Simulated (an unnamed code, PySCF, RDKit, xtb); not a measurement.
# CH3F4NW: ranking a sample of isomers, part 2 of 2

Which of a sample of isomers of CH3F4NW is the most stable in the gas at 298.15 K, and what are its properties? The sample is small against all isomers, and the most stable one of this formula need not be in it. One structure proposed beforehand is put among the starts (marked given), to see whether the search confirms or beats it.

xtb, the unnamed code and PySCF; isolated molecules.

## Step 11: c101 at CCSD(T)/def2-SVP

input.yaml

```yaml
crystal:
  periodic: [false, false, false]
  atoms:
    - {symbol: C, position_ang: [0.614437, -1.476844, 0.771367]}
    - {symbol: F, position_ang: [-1.988394, 1.253286, -0.346103]}
    - {symbol: F, position_ang: [-0.319328, 2.468679, -1.779061]}
    - {symbol: F, position_ang: [-0.347188, 1.584537, 1.598770]}
    - {symbol: F, position_ang: [1.503424, 2.226783, -0.070920]}
    - {symbol: "N", position_ang: [0.312746, -0.353771, 0.319368]}
    - {symbol: W, position_ang: [-0.137241, 1.378040, -0.266922]}
    - {symbol: H, position_ang: [0.232953, 0.298612, -1.526353]}
    - {symbol: H, position_ang: [1.657941, -1.725383, 1.030880]}
    - {symbol: H, position_ang: [-0.153098, -2.255062, 0.922467]}
basis:
  gaussian: {orbitals: def2-SVP}
correlation: {method: ccsd_t, frozen_orbitals: {W: 0, F: 1, "N": 1, H: 0, C: 1}}
```

On the command line:

```sh
$ dft run input.yaml --threads 2 --pin off --max-ram 6090MiB --events-out events.jsonl --progress --plain --runs-dir runs
```

Output, cut to the lines that bear on the results:

```text
Warning: RAYON_NUM_THREADS=2 ignored (pool sized by the plan → 2); use --threads N
Functional definition: HF
  name "HF"
[...]
1265 factors; integrals over basis functions are off by at most 1.3e-3 eV
[...]
mean field -15180.89350263 eV, -557.8875462426 hartree, gradient 2.3e-6 eV, S^2 0.000000; 0 other end points of the search recorded, 0 dependent functions left out; unrestricted orbitals would lower it
6 core orbitals not correlated: weight in the atoms' cores, before any rotation towards them, 1.000 or more for the frozen orbitals, at most 0.000 for the correlated occupied ones
reference -15180.89350263 eV, -557.8875462426 hartree; 27, 27 occupied and 98, 98 virtual orbitals, 1265 factors
second order -38.84743245 eV of doubles, -0.00000000 eV of singles
cycle   1  -36.78284698 eV  change     2.1e0 eV  update   2.5e-1
[...]
cycle  14  -38.52591164 eV  change    3.3e-5 eV  update   1.1e-5
perturbative correction -1.38963733 eV, -0.0510682299 hartree
Total energy: -15220.80905160 eV, -559.3544156115 hartree
```

It took 27 s on 2 threads of Intel Xeon 6975P-C (Granite Rapids), shared host; peak memory 1.2 GiB.

For c101 the log finds that unrestricted Hartree-Fock orbitals lie lower, a sign to watch the closed-shell reference there.

## Step 12: The ranking

Energies in kcal/mol from c387c; G adds the thermal terms to the CCSD(T)/def2-SVP + MP2/def2-TZVPP - MP2/def2-SVP energy. The columns left of the relaxed level are at the tight-binding geometries.

| label | SMILES | spin | r2SCAN-D4/def2-SVP | PBE0-D4/def2-SVP | HF/def2-SVP | MP2/def2-SVP | CCSD(T)/def2-SVP + MP2/def2-TZVPP - MP2/def2-SVP | G | share at equilibrium | T1 |
| --- | --- | --- | --- | --- | --- | --- | --- | --- | --- | --- |
| c387c | C[N]=[W]([F])([F])([F])[F] | singlet | 0.0 | 0.0 | 0.0 | 0.0 | 0.0 | 0.0 | 100.0 % | 0.018 |
| c101 | [CH2][N][WH]([F])([F])([F])[F] ‡ | singlet | 68.9 | 52.8 | 59.2 | 66.0 | 51.7 | 48.3 | < 0.1 % | 0.022 |
| c675 | C[N]=[W]([F])([F])([F])[F] | triplet | 71.3 | 71.3 | 38.7 | 100.8 | 81.0 | 78.8 | < 0.1 % | 0.022 |

‡ marks the bonded skeleton alone, with all bonds drawn single: no Lewis structure was assigned that passes a check against the bond lengths.

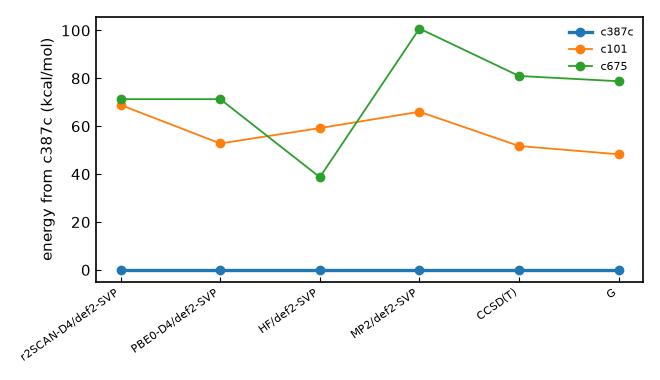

The finalists at each level, measured from c387c.

Lowest found: c387c, `C[N]=[W]([F])([F])([F])[F]`, a singlet. Bond lengths: C1–N6 1.415 Å, F2–W7 1.870 Å, F3–W7 1.870 Å, F4–W7 1.870 Å, F5–W7 1.870 Å, N6–W7 1.703 Å, C1–H8 1.102 Å, C1–H9 1.102 Å, C1–H10 1.102 Å. Some angles: C1–N6–W7 179.8°, F2–W7–F3 151.7°, F2–W7–F4 86.5°, F2–W7–F5 86.6°, F2–W7–N6 104.1°, F3–W7–F4 86.5°, F3–W7–F5 86.6°, F3–W7–N6 104.2°, F4–W7–F5 151.7°, F4–W7–N6 104.2°.

```xyz
10

C     0.7415    1.8800   -2.5094
F     2.1961   -0.5449    0.3307
F     0.4491   -2.1194   -2.4298
F    -0.2374   -1.2038   -0.1356
F     2.8836   -1.4604   -1.9647
N     0.9689    0.6085   -1.9314
W     1.2477   -0.9210   -1.2366
H    -0.2518    1.9103   -2.9850
H     1.5061    2.0923   -3.2738
H     0.7877    2.6635   -1.7362
```

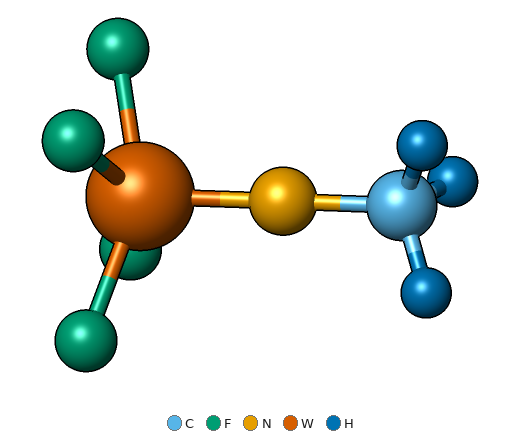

The lowest structure found, seen from a chosen angle (carbon blue, fluorine teal, nitrogen amber, tungsten orange, hydrogen blue).

## Step 13: Density, orbitals and dipole (PBE0/def2-SVPD)

input.yaml

```yaml
crystal:
  periodic: [false, false, false]
  atoms:
    - {symbol: C, position_ang: [0.741517, 1.879968, -2.509439]}
    - {symbol: F, position_ang: [2.196139, -0.544924, 0.330657]}
    - {symbol: F, position_ang: [0.449060, -2.119362, -2.429751]}
    - {symbol: F, position_ang: [-0.237443, -1.203805, -0.135615]}
    - {symbol: F, position_ang: [2.883550, -1.460449, -1.964723]}
    - {symbol: N, position_ang: [0.968879, 0.608540, -1.931384]}
    - {symbol: W, position_ang: [1.247717, -0.921007, -1.236600]}
    - {symbol: H, position_ang: [-0.251845, 1.910334, -2.985006]}
    - {symbol: H, position_ang: [1.506138, 2.092294, -3.273823]}
    - {symbol: H, position_ang: [0.787743, 2.663492, -1.736211]}
basis:
  gaussian:
    orbitals: def2-SVPD
hamiltonian:
  xc: pbe0
output: {forces: true, orbitals: {seedname: orbitals}}
```

On the command line:

```sh
$ dft run input.yaml --threads 2 --pin off --max-ram 6090MiB --events-out events.jsonl --progress --plain --runs-dir runs
```

Output, cut to the lines that bear on the results:

```text
Warning: RAYON_NUM_THREADS=2 ignored (pool sized by the plan → 2); use --threads N
[... 2 set-up lines as earlier in the session ...]
[...]
1632 factors; their error is unknown
[...]
mean field -15252.27889642 eV, -560.5109110773 hartree, gradient 4.9e-5 eV, S^2 0.000000; 0 other end points of the search recorded, 0 dependent functions left out
[...]
reference -15252.27893578 eV, -560.5109125240 hartree; 33, 33 occupied and 158, 158 virtual orbitals, 1632 factors
Total energy: -15252.27893578 eV, -560.5109125240 hartree
Atom 0 at     0.741517     1.879968    -2.509439 Å, force    -0.012654     0.101150    -0.046930 eV/Å
Atom 1 at     2.196139    -0.544924     0.330657 Å, force     0.130011     0.056386     0.211266 eV/Å
Atom 2 at     0.449060    -2.119362    -2.429751 Å, force    -0.108989    -0.158008    -0.165590 eV/Å
Atom 3 at    -0.237443    -1.203805    -0.135615 Å, force    -0.202510    -0.032777     0.147106 eV/Å
Atom 4 at     2.883550    -1.460449    -1.964723 Å, force     0.223334    -0.068623    -0.101391 eV/Å
Atom 5 at     0.968879     0.608540    -1.931384 Å, force    -0.021575     0.075586    -0.032882 eV/Å
Atom 6 at     1.247717    -0.921007    -1.236600 Å, force    -0.025832     0.133272    -0.060252 eV/Å
Atom 7 at    -0.251845     1.910334    -2.985006 Å, force     0.043044    -0.023609     0.029167 eV/Å
Atom 8 at     1.506138     2.092294    -3.273823 Å, force    -0.026448    -0.030256     0.039863 eV/Å
Atom 9 at     0.787743     2.663492    -1.736211 Å, force     0.001619    -0.053122    -0.020356 eV/Å
Dipole moment:    -0.129352     0.718716    -0.326693 e Å
```

Run time: 6.3 s. Hardware: 2 threads of Intel Xeon 6975P-C (Granite Rapids), shared host; peak memory 0.59 GiB.

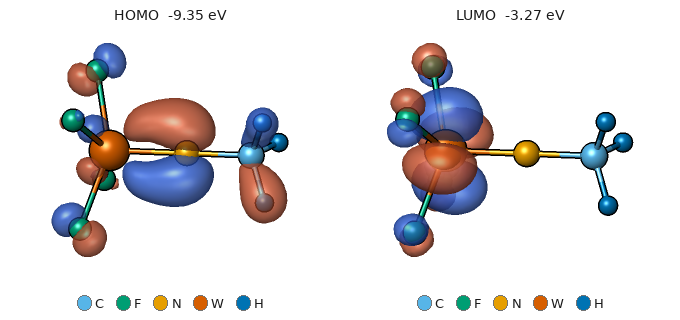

Frontier orbitals of this run, surfaces at ±0.2 Å^-3/2.

## Step 14: Electronic excitations (TD-CAM-B3LYP/def2-SVPD)

An in-house driver calls PySCF's response routines at TD-CAM-B3LYP/def2-SVPD; it has no typed input.

Output:

```text
coarse grid: 47856 points
cycle   1  E = -560.5321546155  dE = -1.249e+01  |g| = 1.305e+00  |ddm| = 8.264e+00
cycle   2  E = -559.8198717148  dE =  7.123e-01  |g| = 2.467e+00  |ddm| = 2.630e+00
cycle   3  E = -560.8100983278  dE = -9.902e-01  |g| = 2.885e-01  |ddm| = 1.801e+00
cycle   4  E = -560.8240525935  dE = -1.395e-02  |g| = 1.390e-01  |ddm| = 3.425e-01
cycle   5  E = -560.8277098162  dE = -3.657e-03  |g| = 4.684e-02  |ddm| = 1.377e-01
cycle   6  E = -560.8281532040  dE = -4.434e-04  |g| = 5.057e-03  |ddm| = 4.349e-02
cycle   7  E = -560.8281591739  dE = -5.970e-06  |g| = 1.811e-03  |ddm| = 6.986e-03
final grid: 100328 points
cycle   8  E = -560.8281955863  dE = -1.980e-07  |g| = 2.096e-03  |ddm| = 5.065e-03
cycle   9  E = -560.8281932430  dE =  2.343e-06  |g| = 4.073e-03  |ddm| = 4.945e-03
cycle  10  E = -560.8281964391  dE = -3.196e-06  |g| = 5.577e-04  |ddm| = 3.349e-03
cycle  11  E = -560.8281965111  dE = -7.201e-08  |g| = 1.188e-04  |ddm| = 5.591e-04
cycle  12  E = -560.8281965135  dE = -2.405e-09  |g| = 3.798e-05  |ddm| = 8.902e-05
cycle  13  E = -560.8281965138  dE = -3.645e-10  |g| = 1.116e-05  |ddm| = 6.229e-05
converged SCF energy = -560.8281965138

Static polarisability (au): isotropic 63.062, principal 55.019 55.020 79.147

Singlet excitations
state   eV       nm        f      main configurations
  1   4.4027    281.6   0.00055   H->L 0.98
  2   4.4035    281.6   0.00056   H-1->L 0.98
  3   5.4862    226.0   0.00000   H->L+2 0.40, H-1->L+1 0.40, H->L+1 0.09
  4   5.7756    214.7   0.00075   H->L+2 0.45, H-1->L+1 0.45
  5   5.8036    213.6   0.00069   H-1->L+2 0.43, H->L+1 0.43
  6   6.6905    185.3   0.00288   H->L+3 0.93
  7   6.6915    185.3   0.00284   H-1->L+3 0.93
  8   7.0937    174.8   0.00008   H-2->L 0.91

Triplet excitations (Tamm-Dancoff, eV): 4.1840 4.1847 4.6091
```

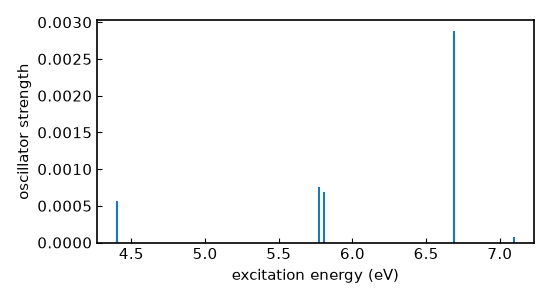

Vertical excitations as sticks.

The roots found:

| excited state | energy (eV) | strength |
| --- | --- | --- |
| 1 | 4.403 | 0.0006 |
| 2 | 4.404 | 0.0006 |
| 3 | 5.486 | 0.0000 |
| 4 | 5.776 | 0.0008 |
| 5 | 5.804 | 0.0007 |
| 6 | 6.691 | 0.0029 |
| 7 | 6.691 | 0.0028 |
| 8 | 7.094 | 0.0001 |

## Step 15: The cation at the same geometry (PBE0/def2-SVPD)

Changes to input.yaml since step 13:

```diff
@@ -14,6 +14,5 @@
 basis:
-  gaussian:
-    orbitals: def2-SVPD
-hamiltonian:
-  xc: pbe0
-output: {forces: true, orbitals: {seedname: orbitals}}
+  gaussian: {orbitals: def2-SVPD}
+total_charge: 1
+magnetization: {spin_polarized: true, initial_magnetization: 1}
+hamiltonian: {xc: pbe0}
```

On the command line:

```sh
$ dft run input.yaml --threads 2 --pin off --max-ram 6090MiB --events-out events.jsonl --progress --plain --runs-dir runs
```

Output:

```text
Warning: RAYON_NUM_THREADS=2 ignored (pool sized by the plan → 2); use --threads N
[... 2 set-up lines as earlier in the session ...]
  parameter a = 0.25
  parameter kappa = 0.804
  parameter beta = 0.06672455060314922
  exchange = (1 - a)*pbe_x(kappa = kappa, mu = beta*pi^2/3) + a*exact_x
  correlation = pbe_c(beta = beta)
1632 factors; their error is unknown
mean field evaluation 1: about -15221.8031 eV, gradient 7.5e1 eV
mean field evaluation 2: about -15110.5571 eV, gradient 2.0e2 eV
mean field evaluation 4: about -15240.3838 eV, gradient 1.0e1 eV
mean field evaluation 8: about -15240.8255 eV, gradient 2.7e-1 eV
mean field evaluation 16: about -15240.9478 eV, gradient 2.3e-2 eV
mean field evaluation 32: about -15240.9563 eV, gradient 2.4e-5 eV
mean field -15240.95630715 eV, -560.0948135964 hartree, gradient 8.7e-6 eV, S^2 0.756681; 2 other end points of the search recorded, 0 dependent functions left out
reference -15240.95635022 eV, -560.0948151793 hartree; 33, 32 occupied and 158, 159 virtual orbitals, 1632 factors
Total energy: -15240.95635022 eV, -560.0948151793 hartree
```

Run time: 30 s. Hardware: 2 threads of Intel Xeon 6975P-C (Granite Rapids), shared host; peak memory 1.1 GiB.

Difference from the parent: 11.32 eV.

## Step 16: The anion at the same geometry (PBE0/def2-SVPD)

Changes to input.yaml since step 15:

```diff
@@ -14,5 +14,11 @@
 basis:
-  gaussian: {orbitals: def2-SVPD}
-total_charge: 1
-magnetization: {spin_polarized: true, initial_magnetization: 1}
-hamiltonian: {xc: pbe0}
+  gaussian:
+    orbitals: def2-SVPD
+total_charge: -1
+magnetization:
+  spin_polarized: true
+  initial_magnetization: 1
+hamiltonian:
+  xc: pbe0
+scf:
+  lower_state_search: "off"
```

On the command line:

```sh
$ dft run input.yaml --threads 2 --pin off --max-ram 6090MiB --events-out events.jsonl --progress --plain --runs-dir runs
```

Output, cut to the lines that bear on the results:

```text
Warning: RAYON_NUM_THREADS=2 ignored (pool sized by the plan → 2); use --threads N
[... 2 set-up lines as earlier in the session ...]
[...]
1632 factors; their error is unknown
[...]
mean field -15253.56473171 eV, -560.5581646529 hartree, gradient 5.0e-6 eV, S^2 0.755110; 0 other end points of the search recorded, 0 dependent functions left out
reference -15253.56477270 eV, -560.5581661592 hartree; 34, 33 occupied and 157, 158 virtual orbitals, 1632 factors
Total energy: -15253.56477270 eV, -560.5581661592 hartree
Checks for a lower state left out: stability, starts, cluster_reference, orbital_swaps, neighbouring_geometries, increment
```

Run time: 6.3 s. Hardware: 2 threads of Intel Xeon 6975P-C (Granite Rapids), shared host; peak memory 0.66 GiB.

Parent less the species with the added electron: 1.29 eV.

## Step 17: The triplet at the same geometry (PBE0/def2-SVPD)

Changes to input.yaml since step 16:

```diff
@@ -14,11 +14,4 @@
 basis:
-  gaussian:
-    orbitals: def2-SVPD
-total_charge: -1
-magnetization:
-  spin_polarized: true
-  initial_magnetization: 1
-hamiltonian:
-  xc: pbe0
-scf:
-  lower_state_search: "off"
+  gaussian: {orbitals: def2-SVPD}
+magnetization: {spin_polarized: true, initial_magnetization: 2}
+hamiltonian: {xc: {name: PBE0}}
```

On the command line:

```sh
$ dft run input.yaml --threads 2 --pin off --max-ram 6090MiB --events-out events.jsonl --progress --plain --runs-dir runs
```

Output, cut to the lines that bear on the results:

```text
Warning: RAYON_NUM_THREADS=2 ignored (pool sized by the plan → 2); use --threads N
[... 7 set-up lines as earlier in the session ...]
1632 factors; their error is unknown
mean field evaluation 1: about -15239.1531 eV, gradient 5.2e1 eV
mean field evaluation 2: about -15208.3846 eV, gradient 1.1e2 eV
mean field evaluation 4: about -15248.2644 eV, gradient 3.8e0 eV
mean field evaluation 8: about -15248.3283 eV, gradient 2.6e-1 eV
mean field evaluation 16: about -15248.4495 eV, gradient 3.7e-2 eV
mean field evaluation 32: about -15248.4569 eV, gradient 2.9e-6 eV
mean field -15248.45685926 eV, -560.3704538024 hartree, gradient 2.9e-6 eV, S^2 2.004907; 6 other end points of the search recorded, 0 dependent functions left out
reference -15248.45689867 eV, -560.3704552510 hartree; 34, 32 occupied and 157, 159 virtual orbitals, 1632 factors
Total energy: -15248.45689867 eV, -560.3704552510 hartree
```

Wall time 32 s (2 threads of Intel Xeon 6975P-C (Granite Rapids), shared host); peak memory 1.1 GiB.

It lies 3.82 eV above the singlet.

## Step 18: Outcome

What follows sums up all 2 parts.

```
                                           quantity                                                                   value
                             lowest structure found                                     C[N]=[W]([F])([F])([F])[F], singlet
                                      next finalist    [CH2][N][WH]([F])([F])([F])[F] ‡, singlet, 48.3 kcal/mol higher in G
          share at equilibrium, among the finalists                                                                 100.0 %
                                             funnel  10 starts, 4 minima at GFN2-xTB, 5 screening runs, 3 relaxed, 3 ranked
                     dipole moment (PBE0/def2-SVPD)                                                                  3.84 D
                       HOMO energy (PBE0/def2-SVPD)                                                                -9.35 eV
                       LUMO energy (PBE0/def2-SVPD)                                                                -3.27 eV
                     HOMO–LUMO gap (PBE0/def2-SVPD)                                                                 6.07 eV
         lowest excitation (TD-CAM-B3LYP/def2-SVPD)                                                     4.40 eV (f = 0.001)
lowest triplet excitation, same level, Tamm-Dancoff                                                                 4.18 eV
                         vertical ionisation energy                                                                11.32 eV
                         vertical electron affinity                                                                 1.29 eV
                      vertical triplet less singlet                                                                +3.82 eV
```

**Reading.** The lowest structure found is `C[N]=[W]([F])([F])([F])[F]`. Among the finalists first place is clear (48.3 kcal/mol); structures outside the list aren't covered. r2SCAN-D4/def2-SVP, PBE0-D4/def2-SVP, HF/def2-SVP and MP2/def2-SVP already put its bonding pattern lowest among the structures in one piece. A large T1 diagnostic among the finalists warns that one reference determinant may not suffice. It concerns: the finalist [CH2][N][WH]([F])([F])([F])[F] ‡ (singlet). Spin-orbit coupling, which matters for elements this heavy, is left out. The structure proposed beforehand is the winner. The search is not exhaustive (a finite list of starts, one conformer a finalist), so a lower isomer can't be ruled out. Only 1 drawn pattern was tried, so whole families of isomers are missing, and the result ranks this sample alone.

‡ marks the bonded skeleton alone, with all bonds drawn single: no Lewis structure was assigned that passes a check against the bond lengths.
